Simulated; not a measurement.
## CN on Mg(0001), fcc start, 2x2 cell: photoemission fingerprints

Aim: how the adsorbate changes the work function, the valence spectrum and the core levels in CN on Mg(0001), fcc start, 2x2 cell.

Method: DFT, PBE, plane-wave PAW, default files, scalar-relativistic.

## Step 1: Set-up

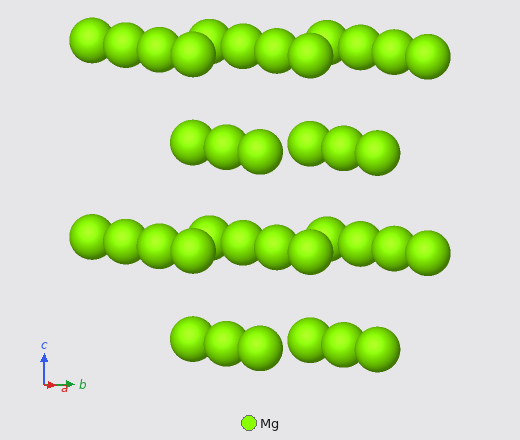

The cell as given, from the side, with the c axis up (magnesium green). 3×2×1 cells are drawn. Some periodic images of atoms are drawn too.

The cell holds 4 atoms: 4 Mg. Cell: a = 3.190 Å, b = 3.190 Å, c = 22.785 Å, α = 90.0°, β = 90.0°, γ = 60.0°. It derives from Mg. Vacuum lies along c.

## Step 2: The clean face

The clean face is the reference for what the added atoms change.

Input file input.yaml:

```yaml
crystal:
  lattice:
    - [3.19, 0.0, 0.0]
    - [1.595, 2.7626210381, 0.0]
    - [0.0, 0.0, 22.785]
  atoms:
    - { symbol: Mg, position: [0.0, 0.0, 0.670836076] }
    - { symbol: Mg, position: [0.666666667, 0.666666667, 0.556945359] }
    - { symbol: Mg, position: [0.0, 0.0, 0.443054641] }
    - { symbol: Mg, position: [0.666666667, 0.666666667, 0.329163924] }
kpoints:
  mp_grid: { grid: [18, 18, 1] }
scf:
  occupations: { method: fermi_dirac, width: 0.05 }
  n_extra_bands: 12
hamiltonian:
  xc: pbe
  pseudopotentials: { kind: paw }
output:
  forces: true
  write_potential: true
  volumetric_format: []
  dos:
    projected: true
    de: 0.05
    e_range: [-30, 12]
    method: { smearing: { sigma: 0.1, scheme: gaussian } }
efield:
  axis: 3
  dipole_correction: true
relax:
  f_tol: 0.03
  max_steps: 50
  constraints: [{ sites: [2, 3] }]
```

On the command line:

```sh
> dft run input.yaml --threads 8 --pin off --max-ram 20480MiB --backend cpu --events-out ev --progress --plain --runs-dir out
```

Numbers of over 12 decimals in the logs are rounded to 6 here.

The log of the run:

```text
scf.n_extra_bands = 12 over 20 filled bands (N_el = 40.0): the run solves 32 bands
Engine: dft, aarch64-unknown-linux-gnu
Pseudopotentials: kind: paw
Pseudopotential: Mg, paw, valence charge 10, recommended cutoff 420 eV (normal), Mg.paw
Functional definition: PBE
  parameter kappa = 0.804
  parameter beta = 0.066725
  exchange = pbe_x(kappa = kappa, mu = beta*pi^2/3)
  correlation = pbe_c(beta = beta)
Crystal: 4 atoms, lattice volume = 200.799 Å³
Basis set: ecut = 420 eV, 3977 PW (Γ), exchange–correlation on 48×48×320 points (8 copies of the dense FFT grid, shifted against one another)
Bands: 32, of which v1, the nominal top of the filled ones, is band 20 counted from 1 (19 counted from 0)
Symmetry: 6 space group operations
k-points: 37 of 324 (time reversal used)
Non-local potential: Mg, projectors of the file, l = 0: 3, l = 1: 2, l = 2: 1
PAW form: soft (Blöchl's): semilocal exchange-correlation on the pseudo side does not see the compensation charge
PAW one-centre angular grid: Mg, 110 points (default); XC on 64 Gauss nodes
Initial density: superposition of atomic densities (neutral atoms: chi_scale 0, normalization atom), corrected by the library's trained network
Initial wavefunctions: pseudopotential atomic-orbital guess
Functional: x = pbe(κ = 0.804, μ = 0.219515), c = pbe(β = 0.066725)
SCF iter   1: F=—  HF=-7694.609255 eV  |F-HF|=—  |Δ(HF+E_count)|=         —  Δρ=7.13e-4  dr2=4.73e-3  ethr=1.77e-3  p=0.000 e·Å  D=2.50e-14 V/Å  ΔV_dip=-0.00 eV  dr2_dipole=4.46e-8  V_vac-E_F(+/−)=3.83/3.83 eV  ⟨swp⟩=6.4  Hψ=6165  notcnv=0  defer=62
efield: sawtooth ramp at fractional position 0.9500 (placed from the atoms, in the widest stretch of the axis that holds none; the zero of the levels goes with the place), width 0.1000; the density the first Hamiltonian is built on has a dipole p = 0.000 e·Å; the dipole correction subtracts the counter field D = 2.50e-14 V/Å, which shifts the + side's vacuum level by -0.00 eV against the − side's; the planar-averaged density in the ramp window peaks in size at 5.0e-5 e/Å³
preconditioner: auto → LDOS  [metal: Δε(μ)=0.086 eV  Ē_g=7.186 eV  σ=0.050 eV  W_gap=0.35  n_scr=14 (ndim 8)  ℏωp=7.4 eV  f_vac=0.481  D(μ)=1.95/eV (n_scr^D=8)  β→1.0]
SCF iter   2: F=—  HF=-7694.609484 eV  |F-HF|=—  |Δ(HF+E_count)|=   2.28e-4  Δρ=2.75e-4  dr2=3.71e-4  ethr=1.18e-5  p=-0.000 e·Å  D=-3.93e-6 V/Å  ΔV_dip=0.00 eV  dr2_dipole=2.84e-8  V_vac-E_F(+/−)=3.79/3.79 eV  ⟨swp⟩=2.0  Hψ=1850  notcnv=0  defer=164
SCF iter   3: F=—  HF=-7694.609467 eV  |F-HF|=—  |Δ(HF+E_count)|=   1.61e-5  Δρ=1.05e-4  dr2=5.28e-5  ethr=9.26e-7  p=0.000 e·Å  D=2.13e-7 V/Å  ΔV_dip=-0.00 eV  dr2_dipole=3.49e-9  V_vac-E_F(+/−)=3.77/3.77 eV  ⟨swp⟩=3.0  Hψ=1891  notcnv=0  defer=164
iter 4 did not close the SCF: its close was put off for the readings that it lacked (scf_convergence_deferred on its scf_iter line)
SCF iter   4: F=-7694.609465 eV  HF=-7694.609464 eV  |F-HF|=4.17e-7  |Δ(HF+E_count)|=   3.18e-6  Δρ=1.62e-5  dr2=1.03e-6  ethr=1.32e-7  p=0.000 e·Å  D=8.18e-7 V/Å  ΔV_dip=-0.00 eV  dr2_dipole=2.46e-10  V_vac-E_F(+/−)=3.76/3.76 eV  ⟨swp⟩=3.0  Hψ=1864  notcnv=0  defer=164
iter 5 did not close the SCF: its close was put off for the readings that it lacked (scf_convergence_deferred on its scf_iter line)
SCF iter   5: F=-7694.609465 eV  HF=-7694.609465 eV  |F-HF|=2.45e-8  |Δ(HF+E_count)|=   7.02e-7  Δρ=4.33e-6  dr2=6.75e-8  ethr=2.57e-9  p=0.000 e·Å  D=1.82e-7 V/Å  ΔV_dip=-0.00 eV  dr2_dipole=2.81e-12  V_vac-E_F(+/−)=3.76/3.76 eV  ⟨swp⟩=2.1  Hψ=1616  notcnv=0  defer=164
SCF iter   6: F=-7694.609465 eV  HF=-7694.609465 eV  |F-HF|=2.17e-9  |Δ(HF+E_count)|=  5.02e-10  Δρ=1.92e-6  dr2=4.50e-9  ethr=1.69e-10  p=-0.000 e·Å  D=-1.08e-8 V/Å  ΔV_dip=0.00 eV  dr2_dipole=1.27e-12  V_vac-E_F(+/−)=3.76/3.76 eV  ⟨swp⟩=11.4  Hψ=7279  notcnv=0
SCF 1 converged in 6 iterations: F = -7694.609465 eV  dr2 = 4.50e-9
  greatest PAW one-centre occupation: 1.000 electrons in one spin orbital (limit 2), on the Mg atom at site 1 (counted from 0), in its partial waves of l = 0
relax step   1: F+E_penalty+E_count = -7694.60946500 eV  Δ(F+E_penalty+E_count) = +0.000e0 eV  max|allowed force component| = 4.974e-2 eV/Å  Δτ_max = 0.0000 Å  (6 SCF iters, dr2 threshold 2.25e-5 eV, accepted)
Initial density: handed on by an earlier stage of this run
Initial wavefunctions: those handed on with the density
iter 1 solved again at ethr=6.86e-6 eV; its pass at ethr=3.10e-3 eV (dr2=2.74e-3 eV) is discarded
SCF iter   1: F=—  HF=-7694.610400 eV  |F-HF|=—  |Δ(HF+E_count)|=         —  Δρ=2.56e-4  dr2=9.58e-4  ethr=6.86e-6  p=0.000 e·Å  D=2.35e-7 V/Å  ΔV_dip=-0.00 eV  dr2_dipole=1.75e-5  V_vac-E_F(+/−)=3.76/3.76 eV  ⟨swp⟩=2.4  Hψ=3967  notcnv=0  defer=173
efield: sawtooth ramp at fractional position 0.9500 (handed on by an earlier solve), width 0.1000; the density the first Hamiltonian is built on has a dipole p = 0.000 e·Å; the dipole correction subtracts the counter field D = 2.35e-7 V/Å, which shifts the + side's vacuum level by -0.00 eV against the − side's; the planar-averaged density in the ramp window peaks in size at 6.9e-6 e/Å³
preconditioner: auto → LDOS  [metal: Δε(μ)=0.022 eV  Ē_g=7.142 eV  σ=0.050 eV  W_gap=0.11  n_scr=14 (ndim 8)  ℏωp=7.4 eV  f_vac=0.478  D(μ)=2.05/eV (n_scr^D=8)  β→1.0]
SCF iter   2: F=—  HF=-7694.610331 eV  |F-HF|=—  |Δ(HF+E_count)|=   6.97e-5  Δρ=9.33e-5  dr2=1.14e-4  ethr=2.39e-6  p=-0.000 e·Å  D=-1.39e-4 V/Å  ΔV_dip=0.00 eV  dr2_dipole=2.04e-5  V_vac-E_F(+/−)=3.76/3.76 eV  ⟨swp⟩=1.8  Hψ=1146  notcnv=0  defer=173
SCF iter   3: F=—  HF=-7694.610329 eV  |F-HF|=—  |Δ(HF+E_count)|=   1.35e-6  Δρ=2.59e-5  dr2=5.72e-6  ethr=2.86e-7  p=0.000 e·Å  D=5.43e-5 V/Å  ΔV_dip=-0.00 eV  dr2_dipole=2.21e-8  V_vac-E_F(+/−)=3.76/3.76 eV  ⟨swp⟩=2.0  Hψ=1203  notcnv=0  defer=173
SCF iter   4: F=—  HF=-7694.610326 eV  |F-HF|=—  |Δ(HF+E_count)|=   3.73e-6  Δρ=5.63e-6  dr2=2.48e-7  ethr=1.43e-8  p=0.000 e·Å  D=1.01e-4 V/Å  ΔV_dip=-0.00 eV  dr2_dipole=2.33e-9  V_vac-E_F(+/−)=3.76/3.76 eV  ⟨swp⟩=2.0  Hψ=1154  notcnv=0  defer=173
SCF iter   5: F=-7694.610326 eV  HF=-7694.610326 eV  |F-HF|=3.76e-9  |Δ(HF+E_count)|=   4.16e-8  Δρ=1.44e-6  dr2=7.45e-9  ethr=2.50e-10  p=0.000 e·Å  D=1.30e-4 V/Å  ΔV_dip=-0.00 eV  dr2_dipole=9.56e-10  V_vac-E_F(+/−)=3.76/3.76 eV  ⟨swp⟩=13.9  Hψ=7284  notcnv=0
SCF 2 converged in 5 iterations: F = -7694.610326 eV  dr2 = 7.45e-9
  greatest PAW one-centre occupation: 1.000 electrons in one spin orbital (limit 2), on the Mg atom at site 2 (counted from 0), in its partial waves of l = 0
relax step   2: F+E_penalty+E_count = -7694.61032568 eV  Δ(F+E_penalty+E_count) = -8.607e-4 eV  max|allowed force component| = 1.373e-2 eV/Å  Δτ_max = 0.0300 Å  (5 SCF iters, accepted)
NSCF: frozen V_eff on 37 k-points
the band table was solved once a step of the walk had ended and its energy, with any forces and stress, was formed, with the checks that follow a solve (6763 applications of the Hamiltonian). They found nothing against the state; the energy, forces and stress were not computed again (output.eigenvalues in the input reference)
WARN: The output density's exchange-correlation potential varies sharply where the density is thin. Do not read a vacuum level from v_tot or v_xc, or from such a field of the output density. On a cell that repeats whose density bears no net charge and no dipole along the vacuum's axis use v_es (v_loc + v_h of the components); under efield.dipole_correction with no amplitude use v_es + v_field, which holds any externa [...]
SCF converged after 5 iterations
Free energy (F): -7694.610326 eV
Harris-Foulkes:  -7694.610326 eV  (|F-HF|=3.76e-9)
Internal energy: -7694.593863 eV  (E = F + TS)
E sigma→0 (E₀):  -7694.602094 eV
Entropy (-TS):   -0.016463 eV (-4.116 meV/atom)
Fermi energy:    0.592899 eV
Dipole field:    D = 0.000172 V/Å  (p = 0.000190 e·Å, saw-weighted, corrected)
Work function:   Φ+ = 3.7569 eV   Φ− = 3.7608 eV
Levels:          The Fermi level and band energies are counted from a zero that moves with the ramp; work functions are not
--- Per-component energies (eV) ---
  E_band       = -1631.482534
  E_kinetic    = 297.877345
  E_local      = -25631.497612  (includes V_loc(G=0)·N_el)
  E_nonlocal   = 383.031333
  E_hartree    = 11788.987751
  E_xc         = -112.358809
  E_vxc        = -144.879235  (∫ρ·V_xc dr)
  E_paw        = -1170.506755  (= ΣΔE_a)
  E_vpaw       = -113.982694  (= ΣTr[D̂ρ^β])
  E_aug_tail   = -0.000014  (compensation charges beyond the density's cutoff)
  E_efield     = 0.000000  (sawtooth field / dipole correction)
  E_vefield    = -0.000057  (∫n·V_field dr)
  E_ewald      = 6749.872898
  E_smearing   = -0.016463  (= −TS)
  E_closure    = -0.000000  (closes the sum)
  Σ components = -7694.610326   (vs F -7694.610326, Δ=0.00e0)
--- Forces (eV/Å), atoms counted from 1 ---
  atom   1  Mg     0.00000000    -0.00000000     0.01373067
  atom   2  Mg    -0.00000000     0.00000000    -0.01101542
  atom   3  Mg     0.00000000    -0.00000000     0.04485258
  atom   4  Mg    -0.00000000     0.00000000    -0.04757121
  max |Σ_I F_I| component: 3.38e-6 eV/Å
--- Band table (eV; the first three rows and the last of 37) ---
  k-point 0: bands = [... 16 lower, -6.0067, -5.2160, -3.9274, -2.1723, -0.4125, 1.7848, 3.3578, 4.3668, ... 8 higher]
  k-point 1: bands = [... 16 lower, -5.9456, -5.1553, -3.8673, -2.1125, -0.3558, 1.8422, 3.4164, 4.4257, ... 8 higher]
  k-point 2: bands = [... 16 lower, -5.7626, -4.9735, -3.6872, -1.9334, -0.1855, 2.0136, 3.5914, 4.6018, ... 8 higher]
  k-point 36: bands = [... 16 lower, 0.2973, 0.3234, 0.3321, 1.0002, 1.0056, 1.0143, 2.1722, 2.8225, ... 8 higher]
--- Relaxed structure (2 steps of the walk, 2 accepted, 0 SCFs on fresh bases) ---
  F+E_penalty+E_count = -7694.61032568 eV   max|allowed force component| = 1.373e-2 eV/Å
  atoms:
    - { symbol: Mg, position: [0, 0, 0.672154] }
    - { symbol: Mg, position: [0.666667, 0.666667, 0.557087] }
    - { symbol: Mg, position: [0.0, 0.0, 0.443054641] }
    - { symbol: Mg, position: [0.666667, 0.666667, 0.329163924] }
```

The job ended after 4.8 s (8 threads of Arm Neoverse V1, shared host; peak memory 0.66 GiB; 33 s of CPU time).

Relaxation path:

```tsv
step	energy less that of the first step (eV)	largest force component (eV/Å)
1	0.0000	0.0497
2	-0.0009	0.0137
```

The run keeps the 6 symmetry operations that it works with, so distortions that break them were not tested.

The atoms that moved most (Å):

```tsv
atom	dx	dy	dz	length
Mg1	0.000	0.000	0.030	0.030
```

The relaxed structure:

```xyz
4
Lattice="3.1900 0.0000 0.0000 1.5950 2.7626 0.0000 0.0000 0.0000 22.7850" Properties=species:S:1:pos:R:3
Mg    0.0000    0.0000   15.3150
Mg    3.1900    1.8417   12.6932
Mg    0.0000    0.0000   10.0950
Mg    3.1900    1.8417    7.5000
```

Numbers from this step:

* free energy: -7694.6103 eV
* energy at zero smearing: -7694.6021 eV
* smearing term TS: 0.01646 eV
* Fermi energy: 0.5929 eV
* symmetry operations: 6
* zero of energy: Fermi level
* share of occupied states in no projected shell: 0.2668 of the occupied states in the window
* DOS at the Fermi level: 2.031 states/eV/cell
* work function, upper face: 3.757 eV
* work function, lower face: 3.760 eV

This run's widths, added to any smearing of the DOS itself: Gaussian 0.2 eV, Lorentzian 0.05 eV plus 0.08 an eV of depth. The intensity by binding energy, zero at the Fermi level; values in % of the maximum within 13 eV:

```tsv
binding energy (eV)	21.2 eV	100 eV	1486.7 eV	2150 eV	5414.7 eV
-1	1.70	1.74	1.52	1.51	1.49
0	44.7	50.1	30.1	29.1	27.5
1	92.7	97.5	77.7	76.6	75.0
2	96.1	95.1	95.4	95.3	95.2
3	77.5	75.7	80.2	80.3	80.6
4	68.3	66.1	72.2	72.4	72.8
5	48.6	46.0	52.1	52.4	52.8
6	28.1	26.1	30.5	30.7	30.9
7	5.79	5.38	6.25	6.29	6.34
8	1.77	1.67	1.89	1.90	1.91
```

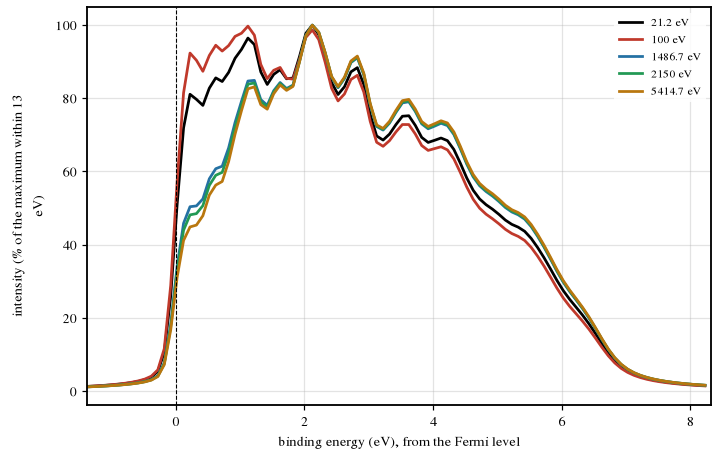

Intensity against binding energy.

The planar mean, electrostatic potential oscillates, so the rows of the table below give means over windows of 2 Å about each position, cut where the curve ends. Its maxima inside the range that stand out by 2 % of the span (Å: eV): 8.8: 0.937, 11.4: 0.989, 14.0: 1.01. Its minima: 7.5: -11.8, 10.1: -11.8, 12.7: -11.8, 15.4: -11.8.

From the Fermi level. Table of planar mean, electrostatic potential by z; means over each step:

```tsv
z (Å)	planar mean, electrostatic potential (eV)
0	3.76
2	3.76
4	3.73
6	1.49
8	-4.91
10	-5.51
12	-4.18
14	-2.04
16	-3.85
18	3.56
20	3.76
22	3.76
```

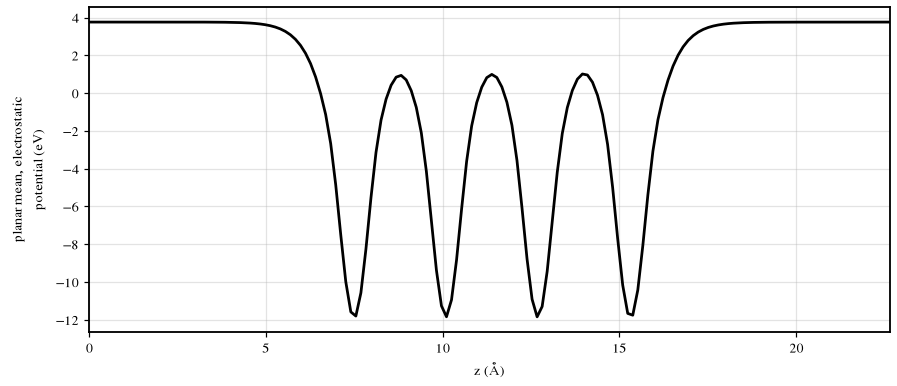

Planar mean, electrostatic potential against z.

Recipe: projected DOS times atomic cross section and asymmetry factor (unpolarised light, 45° from the beam), occupied states only, Fermi edge at 300 K, a Lorentzian width of 0.05 eV growing by 0.08 eV per eV of binding energy, and a resolution of 0.2 eV. Each atom is damped by exp[−depth/(λ cos θ)], θ = 0° from the normal, λ from the universal curve. Curves are cut 10 eV under the photon energy, above any shell that the free atom's threshold puts out of reach, or at the lower edge of the window: 8.3 eV at 21.2 eV, 8.3 eV at 100 eV, 8.3 eV at 1486.7 eV, 8.3 eV at 2150 eV and 8.3 eV at 5414.7 eV. Matrix elements of the solid and inelastic losses aren't modelled, nor non-dipole terms, which matter above 3 keV.

How the area divides among the shells (%):

```tsv
shell	21.2 eV	100 eV	1486.7 eV	2150 eV	5414.7 eV
Mg 3s	86.5	82.3	97.1	97.8	99.0
Mg 3p*	13.5	17.7	2.9	2.2	1.0
```

Cross sections used, in Mb an electron:

```tsv
shell	21.2 eV	100 eV	1486.7 eV	2150 eV	5414.7 eV
Mg 3s	0.12	0.029	1.8e-4	7.3e-5	6.3e-6
Mg 3p*	0.039	0.016	1.3e-5	3.6e-6	1.3e-7
```

At the Fermi level the DOS is 2.03 states/eV a cell.

(Continued in part 2 of 4.)

[Logs are printed without paths, hosts, clocks, repeated set-up lines and the standing remarks that a program may print on its own settings, such as how far it seeks lower states.]

[Hosts, paths, dates, database ids (printed as entryN), source tags and the programs' standing remarks are cut or masked in the printed files.]

[Maps of the electrostatic potential energy from the program leave out the sawtooth potential of an applied field or a dipole correction, so their vacuum need not be flat; work functions include it.]
